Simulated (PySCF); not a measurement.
# What a change does: NMR shielding calculation on CH10OSi3

System: CH10OSi3, SMILES CO[SiH2][SiH2][SiH3].
Method of the first run: GIAO PBE0/pcSseg-1 NMR shielding, non-relativistic, IEF-PCM dichloromethane (PySCF 2.14.0).

The geometry comes from this level: PBE0-D3(BJ)/def2-SVP. Text and figures count atoms from 1; the logs count them from 0 in places.

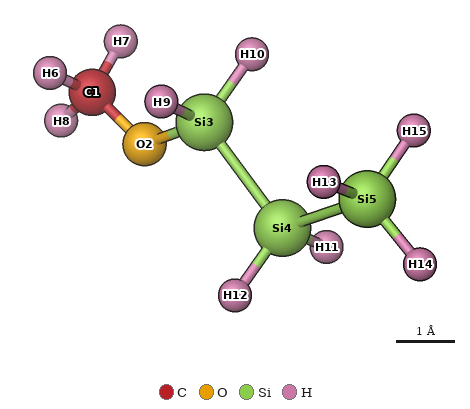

Fig. 1: The structure as given in the input (ball-and-stick view, seen at a tilt; atoms are numbered from 1 in the order of the input).

### Input, the first run
```
{"job": {"kind": "nmr", "xc": "PBE0", "basis": "pcSseg-1", "solvent": "dichloromethane", "pop": false}, "charge": 0, "multiplicity": 1}
C     -3.240911    -0.377121     0.052172
O     -1.893976    -0.757569    -0.002294
Si    -0.631281     0.331665    -0.041674
Si     1.357790    -0.875047    -0.268351
Si     3.156780     0.632512    -0.323788
H     -3.476408     0.185139     0.975145
H     -3.530127     0.249883    -0.812048
H     -3.865615    -1.283073     0.038274
H     -0.601647     1.160200     1.209591
H     -0.793960     1.283069    -1.191784
H      1.332565    -1.669302    -1.536535
H      1.529725    -1.807904     0.889311
H      3.210781     1.407540     0.954363
H      4.452809    -0.091038    -0.503812
H      2.981680     1.594011    -1.456228
```

The first line tells a small driver script what to run in PySCF; the rest is the geometry in Å.

Launched with:
```bash
OMP_NUM_THREADS=1 python <driver script> task.json out
```

Hardware: 1 CPU thread, shared host.

### Output (the first run)
```
coarse grid: 13248 points
cycle   1  E = -987.1832759862  dE = -1.714e-02  |g| = 6.184e-01  |ddm| = 3.276e+00
cycle   2  E = -987.0663068771  dE =  1.170e-01  |g| = 1.004e+00  |ddm| = 1.507e+00
cycle   3  E = -987.2518944887  dE = -1.856e-01  |g| = 5.157e-02  |ddm| = 1.071e+00
cycle   4  E = -987.2523548857  dE = -4.604e-04  |g| = 1.026e-02  |ddm| = 4.412e-02
cycle   5  E = -987.2523724956  dE = -1.761e-05  |g| = 4.006e-03  |ddm| = 1.311e-02
cycle   6  E = -987.2523765516  dE = -4.056e-06  |g| = 5.872e-04  |ddm| = 3.904e-03
final grid: 111920 points
cycle   7  E = -987.2898215016  dE = -1.033e-05  |g| = 8.767e-03  |ddm| = 1.502e-02
cycle   8  E = -987.2898083689  dE =  1.313e-05  |g| = 1.235e-02  |ddm| = 1.246e-02
cycle   9  E = -987.2898348576  dE = -2.649e-05  |g| = 1.124e-03  |ddm| = 8.267e-03
cycle  10  E = -987.2898351142  dE = -2.566e-07  |g| = 1.487e-04  |ddm| = 1.061e-03
cycle  11  E = -987.2898351188  dE = -4.613e-09  |g| = 2.477e-05  |ddm| = 1.274e-04
cycle  12  E = -987.2898351189  dE = -1.282e-10  |g| = 6.700e-06  |ddm| = 4.156e-05
converged SCF energy = -987.2898351189

GIAO shielding tensors (ppm)
atom      isotropic    diamagn.    paramagn.     s11        s22        s33       span
  0 C      127.912     239.665    -111.753     98.775    100.016    184.946     86.171
  1 O      344.445     400.290     -55.846    304.251    350.934    378.149     73.898
  2 Si     363.779     881.075    -517.296    277.553    340.850    472.934    195.382
  3 Si     467.531     882.203    -414.673    466.254    467.547    468.792      2.538
  4 Si     461.534     879.792    -418.259    457.918    460.322    466.361      8.443
  5 H       27.652      27.168       0.484     23.794     25.157     34.005     10.212
  6 H       27.677      27.112       0.565     23.827     25.247     33.958     10.131
  7 H       27.391      26.343       1.048     23.077     24.924     34.171     11.094
  8 H       26.159      30.906      -4.747     22.625     25.800     30.053      7.428
  9 H       26.170      30.867      -4.697     22.737     25.846     29.927      7.190
 10 H       27.812      30.162      -2.351     24.396     25.799     33.239      8.843
 11 H       27.801      30.232      -2.430     24.397     25.789     33.218      8.821
 12 H       27.831      28.903      -1.071     24.534     25.975     32.985      8.451
 13 H       27.641      27.967      -0.326     24.354     25.237     33.332      8.978
 14 H       27.840      28.870      -1.030     24.519     26.038     32.963      8.444
```

The input of the second run differs as follows (lines with − go, lines with + come):
```diff
-"solvent": "dichloromethane"
-"pop": false
+"solvent": "acetonitrile"
+"pop": true
```

Predict how the results change.

The total energy of the second run is 0.29 kcal/mol lower: the change of the electrostatic solvation energy at this fixed geometry, without cavity or dispersion terms. The dipole moment goes from 1.34 to 1.39 D. Of all shieldings, the largest change is that of O2, by +0.3 ppm. The number of SCF iterations is the same.

### Output (the second run)
```
coarse grid: 13248 points
cycle   1  E = -987.1842810483  dE = -1.809e-02  |g| = 6.169e-01  |ddm| = 3.276e+00
cycle   2  E = -987.0707675942  dE =  1.135e-01  |g| = 9.949e-01  |ddm| = 1.482e+00
cycle   3  E = -987.2523692644  dE = -1.816e-01  |g| = 5.114e-02  |ddm| = 1.048e+00
cycle   4  E = -987.2528205252  dE = -4.513e-04  |g| = 1.018e-02  |ddm| = 4.344e-02
cycle   5  E = -987.2528379380  dE = -1.741e-05  |g| = 4.035e-03  |ddm| = 1.308e-02
cycle   6  E = -987.2528420090  dE = -4.071e-06  |g| = 5.805e-04  |ddm| = 3.844e-03
final grid: 111920 points
cycle   7  E = -987.2902853241  dE = -1.036e-05  |g| = 8.761e-03  |ddm| = 1.502e-02
cycle   8  E = -987.2902723079  dE =  1.302e-05  |g| = 1.232e-02  |ddm| = 1.244e-02
cycle   9  E = -987.2902986586  dE = -2.635e-05  |g| = 1.111e-03  |ddm| = 8.218e-03
cycle  10  E = -987.2902989082  dE = -2.496e-07  |g| = 1.482e-04  |ddm| = 1.040e-03
cycle  11  E = -987.2902989128  dE = -4.593e-09  |g| = 2.465e-05  |ddm| = 1.279e-04
cycle  12  E = -987.2902989129  dE = -1.264e-10  |g| = 6.537e-06  |ddm| = 4.182e-05
converged SCF energy = -987.2902989129

GIAO shielding tensors (ppm)
atom      isotropic    diamagn.    paramagn.     s11        s22        s33       span
  0 C      127.907     239.688    -111.782     98.684     99.934    185.103     86.419
  1 O      344.776     400.401     -55.625    305.012    351.141    378.176     73.164
  2 Si     363.510     881.084    -517.575    277.423    340.548    472.558    195.134
  3 Si     467.554     882.223    -414.669    466.263    467.601    468.797      2.534
  4 Si     461.327     879.774    -418.447    457.691    460.057    466.234      8.543
  5 H       27.626      27.133       0.493     23.767     25.126     33.985     10.218
  6 H       27.650      27.076       0.575     23.799     25.215     33.937     10.138
  7 H       27.389      26.329       1.060     23.071     24.916     34.180     11.108
  8 H       26.155      30.911      -4.755     22.620     25.795     30.051      7.431
  9 H       26.165      30.870      -4.705     22.731     25.839     29.925      7.194
 10 H       27.821      30.179      -2.357     24.412     25.809     33.243      8.832
 11 H       27.813      30.250      -2.437     24.414     25.801     33.224      8.809
 12 H       27.828      28.895      -1.067     24.528     25.973     32.982      8.454
 13 H       27.643      27.963      -0.320     24.355     25.242     33.331      8.976
 14 H       27.835      28.861      -1.026     24.512     26.035     32.960      8.448
```

### The two runs side by side

| quantity | the first run | the second run |
| --- | --- | --- |
| outcome | converged | converged |
| total energy (hartree) | −987.289835 | −987.290299 |
| HOMO (eV) | −7.90 | −7.89 |
| LUMO (eV) | −0.28 | −0.28 |
| dipole moment (D) | 1.34 | 1.39 |
| shielding of O2 (ppm) | 344.4 | 344.8 |
| shielding of Si3 (ppm) | 363.8 | 363.5 |
| shielding of Si4 (ppm) | 467.5 | 467.6 |
| shielding of Si5 (ppm) | 461.5 | 461.3 |
| shielding of H6 (ppm) | 27.7 | 27.6 |
| shielding of H7 (ppm) | 27.7 | 27.7 |
| shielding of H12 (ppm) | 27.8 | 27.8 |
| SCF iterations | 12 | 12 |
| basis functions | 156 | 156 |
| wall time (shared host) | 40 s | 45 s |

Hardware for the timed runs behind this: one thread of Intel Xeon at 2.5 GHz. The machines were shared with other jobs.
